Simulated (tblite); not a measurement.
**HfNH2BrF2: nudged elastic band**

HfNH2BrF2, SMILES [NH2][Hf]([F])([F])[Br], computed with GFN1-xTB, R-SCC (tblite 0.8.0).

The run did not end well. The geometry comes from this level: GFN2-xTB.

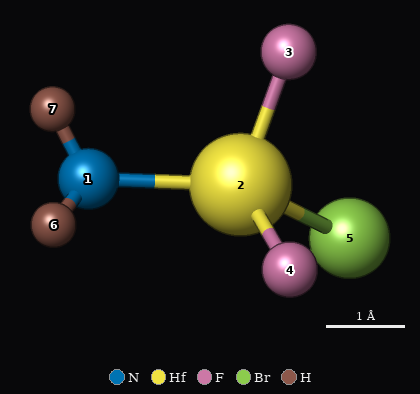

*The input geometry (ball-and-stick view, seen at a tilt; atoms are numbered from 1 in the order of the input). Sticks mark near contacts.*

Bond lengths as drawn: Br–Hf 2.44 Å, F–Hf 1.85 Å, Hf–N 1.99 Å and H–N 1.02 Å.

The input (job.py)
```python
import json
import numpy as np
from ase import Atoms
from ase.units import Bohr
from tblite.ase import TBLite
from ase.units import kJ, mol as mol_
from ase.units import Debye
from ase.optimize import BFGS
from ase.mep import NEB
from ase.optimize import MDMin

atoms = Atoms(["N", "Hf", "F", "F", "Br", "H", "H"], positions=Bohr * np.array([
    [-1.239018, 1.581965, 1.665132],
    [0.610703, -0.450945, -0.898829],
    [3.116858, -2.182048, 0.828626],
    [-1.691664, -2.749967, -2.196259],
    [2.890601, 0.737428, -4.733915],
    [-3.141953, 1.347639, 1.874287],
    [-0.545545, 1.715928, 3.460977],
]))
start = atoms.get_positions()

atoms.calc = TBLite(method="GFN1-xTB", accuracy=0.1, verbosity=0)
BFGS(atoms, logfile=None).run(fmax=0.01, steps=300)
end = atoms.copy()
ids, moving = [3, 1, 0, 6], [5, 6]
end.rotate_dihedral(*ids, 120, indices=moving)
end.calc = TBLite(method="GFN1-xTB", accuracy=0.1, verbosity=0)
BFGS(end, logfile=None).run(fmax=0.01, steps=300)
print(f"dihedral: start {atoms.get_dihedral(*ids):.1f}, end {end.get_dihedral(*ids):.1f} degrees")
images = [atoms]
span = (end.get_dihedral(*ids) - atoms.get_dihedral(*ids)) % 360
for n in range(1, 8):
    im = atoms.copy()
    im.rotate_dihedral(*ids, span * n / 8, indices=moving)
    im.calc = TBLite(method="GFN1-xTB", accuracy=0.1, verbosity=0)
    images.append(im)
images.append(end)
neb = NEB(images, k=0.05, climb=False, method="improvedtangent", remove_rotation_and_translation=True)
opt = MDMin(neb, logfile="-")
done = opt.run(fmax=0.03, steps=100)
e = np.array([im.get_potential_energy() for im in images])
print("converged:", done)
print("image  dihedral   E - E(start)/(kJ/mol)")
for n, im in enumerate(images):
    print(f"{n:4d} {im.get_dihedral(*ids):9.1f} {(e[n] - e[0]) / (kJ / mol_):14.5f}")
print(f"barrier forward {(e.max() - e[0]) / (kJ / mol_):.5f}, backward {(e.max() - e[-1]) / (kJ / mol_):.5f} kJ/mol")
json.dump(dict(energy=atoms.get_potential_energy(), forces=atoms.get_forces().tolist(), dipole=atoms.get_dipole_moment().tolist(), charges=atoms.get_charges().tolist(),
               symbols=atoms.get_chemical_symbols(), start=start.tolist(), final=atoms.positions.tolist(), success=bool(done), scan_energies=e.tolist(), frames=[im.positions.tolist() for im in images]), open("results.json", "w"))
```

Launched with:
```bash
python job.py
```

The program's output
```
dihedral: start 141.1, end 342.1 degrees
       Step     Time          Energy          fmax
MDMin:    0 18:14:48     -538.266495        0.365032
MDMin:    1 18:14:48     -538.268595        0.339827
MDMin:    2 18:14:48     -538.272567        0.300583
MDMin:    3 18:14:48     -538.265403        1.099981
MDMin:    4 18:14:48     -538.239077        1.881413
MDMin:    5 18:14:48     -538.261788        1.356445
MDMin:    6 18:14:48     -538.266868        1.158268
MDMin:    7 18:14:49     -538.274061        0.799943
MDMin:    8 18:14:49     -538.276720        0.721625
MDMin:    9 18:14:49     -538.279164        0.496997
MDMin:   10 18:14:49     -538.280556        0.481795
MDMin:   11 18:14:49     -538.281002        0.420690
MDMin:   12 18:14:49     -538.280507        0.598057
MDMin:   13 18:14:49     -538.279977        0.617435
MDMin:   14 18:14:49     -538.280180        0.701609
MDMin:   15 18:14:49     -538.281825        0.534588
MDMin:   16 18:14:49     -538.283262        0.494256
MDMin:   17 18:14:49     -538.284365        0.337456
MDMin:   18 18:14:50     -538.284813        0.388150
MDMin:   19 18:14:50     -538.284743        0.384887
MDMin:   20 18:14:50     -538.284366        0.525379
MDMin:   21 18:14:50     -538.284387        0.497787
MDMin:   22 18:14:50     -538.285056        0.513812
MDMin:   23 18:14:50     -538.286153        0.361441
MDMin:   24 18:14:50     -538.286900        0.342144
MDMin:   25 18:14:50     -538.287278        0.267103
MDMin:   26 18:14:50     -538.287274        0.360422
MDMin:   27 18:14:50     -538.287067        0.374342
MDMin:   28 18:14:50     -538.286970        0.460561
MDMin:   29 18:14:50     -538.287383        0.389429
MDMin:   30 18:14:51     -538.288083        0.364506
MDMin:   31 18:14:51     -538.288667        0.252019
MDMin:   32 18:14:51     -538.288969        0.270152
MDMin:   33 18:14:51     -538.289006        0.255876
MDMin:   34 18:14:51     -538.288839        0.354280
MDMin:   35 18:14:51     -538.288748        0.352049
MDMin:   36 18:14:51     -538.288943        0.383097
MDMin:   37 18:14:51     -538.289457        0.288260
MDMin:   38 18:14:51     -538.289899        0.266726
MDMin:   39 18:14:52     -538.290171        0.198089
MDMin:   40 18:14:52     -538.290224        0.250511
MDMin:   41 18:14:52     -538.290120        0.263472
MDMin:   42 18:14:52     -538.289994        0.337720
MDMin:   43 18:14:52     -538.290102        0.306768
MDMin:   44 18:14:52     -538.290433        0.298244
MDMin:   45 18:14:52     -538.290808        0.211564
MDMin:   46 18:14:52     -538.291046        0.204901
MDMin:   47 18:14:52     -538.291115        0.182565
MDMin:   48 18:14:52     -538.291031        0.252998
MDMin:   49 18:14:53     -538.290912        0.267541
MDMin:   50 18:14:53     -538.290921        0.306272
MDMin:   51 18:14:53     -538.291168        0.249457
MDMin:   52 18:14:53     -538.291469        0.224407
MDMin:   53 18:14:53     -538.291692        0.157828
MDMin:   54 18:14:53     -538.291766        0.180296
MDMin:   55 18:14:53     -538.291712        0.192024
MDMin:   56 18:14:53     -538.291585        0.258654
MDMin:   57 18:14:53     -538.291558        0.255199
MDMin:   58 18:14:53     -538.291709        0.257209
MDMin:   59 18:14:54     -538.291976        0.187424
MDMin:   60 18:14:54     -538.292158        0.169849
MDMin:   61 18:14:54     -538.292235        0.141560
MDMin:   62 18:14:54     -538.292205        0.186946
MDMin:   63 18:14:54     -538.292115        0.205655
MDMin:   64 18:14:54     -538.292064        0.245569
MDMin:   65 18:14:54     -538.292164        0.216099
MDMin:   66 18:14:54     -538.292355        0.195358
MDMin:   67 18:14:54     -538.292516        0.141589
MDMin:   68 18:14:55     -538.292590        0.145002
MDMin:   69 18:14:55     -538.292580        0.147068
MDMin:   70 18:14:55     -538.292505        0.196468
MDMin:   71 18:14:55     -538.292454        0.204516
MDMin:   72 18:14:55     -538.292500        0.215531
MDMin:   73 18:14:55     -538.292651        0.170235
MDMin:   74 18:14:55     -538.292786        0.149970
MDMin:   75 18:14:55     -538.292863        0.118291
MDMin:   76 18:14:56     -538.292865        0.142748
MDMin:   77 18:14:56     -538.292811        0.159227
MDMin:   78 18:14:56     -538.292750        0.196987
MDMin:   79 18:14:56     -538.292771        0.186999
MDMin:   80 18:14:56     -538.292875        0.175797
MDMin:   81 18:14:56     -538.293000        0.130787
MDMin:   82 18:14:56     -538.293075        0.120167
MDMin:   83 18:14:56     -538.293088        0.114417
MDMin:   84 18:14:56     -538.293042        0.151597
MDMin:   85 18:14:56     -538.292983        0.168136
MDMin:   86 18:14:57     -538.292974        0.186199
MDMin:   87 18:14:57     -538.293056        0.158645
MDMin:   88 18:14:57     -538.293164        0.136489
MDMin:   89 18:14:57     -538.293242        0.101599
MDMin:   90 18:14:57     -538.293260        0.110401
MDMin:   91 18:14:57     -538.293227        0.125012
MDMin:   92 18:14:57     -538.293165        0.161911
MDMin:   93 18:14:58     -538.293143        0.166266
MDMin:   94 18:14:58     -538.293196        0.162198
MDMin:   95 18:14:58     -538.293297        0.123766
MDMin:   96 18:14:58     -538.293367        0.106642
MDMin:   97 18:14:58     -538.293391        0.094471
MDMin:   98 18:14:58     -538.293369        0.119292
MDMin:   99 18:14:58     -538.293320        0.137827
MDMin:  100 18:14:58     -538.293290        0.159332
converged: False
image  dihedral   E - E(start)/(kJ/mol)
   0     141.1        0.00000
   1     165.1        0.83248
   2     190.3        2.62083
   3     218.8        4.11205
   4     250.3        4.18088
   5     281.5        2.78147
   6     310.0        1.06412
   7     334.0        0.19482
   8     342.1        0.00195
barrier forward 4.18088, backward 4.17893 kJ/mol
```

The last band as extended XYZ (Å, eV, eV/Å)
```
7
Properties=species:S:1:pos:R:3 image=0 energy=-538.33662
N    -0.6156    0.7201    0.8450
Hf    0.3341   -0.4486   -0.4485
F     1.6495   -1.2738    0.5063
F    -0.9353   -1.5765   -1.1111
Br    1.4359    0.6820   -2.4162
H    -1.6216    0.8591    0.8872
H    -0.2469    1.0377    1.7373
7
Properties=species:S:1:pos:R:3 image=1 energy=-538.32799
N    -0.6351    0.7173    0.8327
Hf    0.3167   -0.4521   -0.4591
F     1.5922   -1.3489    0.4878
F    -0.9656   -1.5474   -1.1509
Br    1.5233    0.7100   -2.3439
H    -1.6158    0.6207    1.0823
H    -0.2157    1.3003    1.5511
7
Properties=species:S:1:pos:R:3 image=2 energy=-538.30946
N    -0.6434    0.7107    0.8322
Hf    0.3051   -0.4555   -0.4656
F     1.5187   -1.4453    0.4733
F    -0.9737   -1.5291   -1.2003
Br    1.5873    0.7490   -2.2689
H    -1.5027    0.4437    1.3044
H    -0.2913    1.5265    1.3250
7
Properties=species:S:1:pos:R:3 image=3 energy=-538.29400
N    -0.6294    0.6996    0.8512
Hf    0.3008   -0.4585   -0.4665
F     1.4363   -1.5395    0.4714
F    -0.9706   -1.4969   -1.2675
Br    1.6351    0.7763   -2.2073
H    -1.3039    0.3455    1.5221
H    -0.4684    1.6733    1.0966
7
Properties=species:S:1:pos:R:3 image=4 energy=-538.29329
N    -0.5942    0.6945    0.8780
Hf    0.3016   -0.4631   -0.4632
F     1.3576   -1.6136    0.4833
F    -0.9718   -1.4347   -1.3442
Br    1.6800    0.7812   -2.1619
H    -1.0528    0.3315    1.7067
H    -0.7205    1.7042    0.9014
7
Properties=species:S:1:pos:R:3 image=5 energy=-538.30779
N    -0.5646    0.7002    0.8907
Hf    0.3005   -0.4687   -0.4611
F     1.2938   -1.6607    0.4980
F    -0.9878   -1.3448   -1.4157
Br    1.7390    0.7616   -2.1224
H    -0.7786    0.4023    1.8376
H    -1.0022    1.6100    0.7729
7
Properties=species:S:1:pos:R:3 image=6 energy=-538.32559
N    -0.5600    0.7067    0.8869
Hf    0.2944   -0.4718   -0.4628
F     1.2490   -1.6936    0.4958
F    -1.0170   -1.2444   -1.4700
Br    1.8184    0.7246   -2.0751
H    -0.5175    0.5596    1.8919
H    -1.2673    1.4189    0.7333
7
Properties=species:S:1:pos:R:3 image=7 energy=-538.33460
N    -0.5711    0.7105    0.8764
Hf    0.2865   -0.4714   -0.4677
F     1.2143   -1.7299    0.4698
F    -1.0485   -1.1617   -1.5005
Br    1.9029    0.6914   -2.0149
H    -0.3229    0.7712    1.8600
H    -1.4611    1.1899    0.7769
7
Properties=species:S:1:pos:R:3 image=8 energy=-538.33660
N    -0.5728    0.7198    0.8757
Hf    0.2981   -0.4459   -0.4748
F     1.2075   -1.7086    0.4748
F    -1.0622   -1.1038   -1.4944
Br    1.9495    0.6426   -2.0408
H    -0.3055    0.8007    1.8526
H    -1.5146    1.0952    0.8068
```

What the run reported

| quantity | value |
| --- | --- |
| outcome | not converged |
| hardware | 1 thread of Intel Xeon @ 2.50GHz (Skylake/Cascade Lake), 189 GiB of memory available, shared host |
| wall time | 14 s |
| peak memory | 0.095 GiB |

What went wrong

The run did not converge. Its last values are not results.
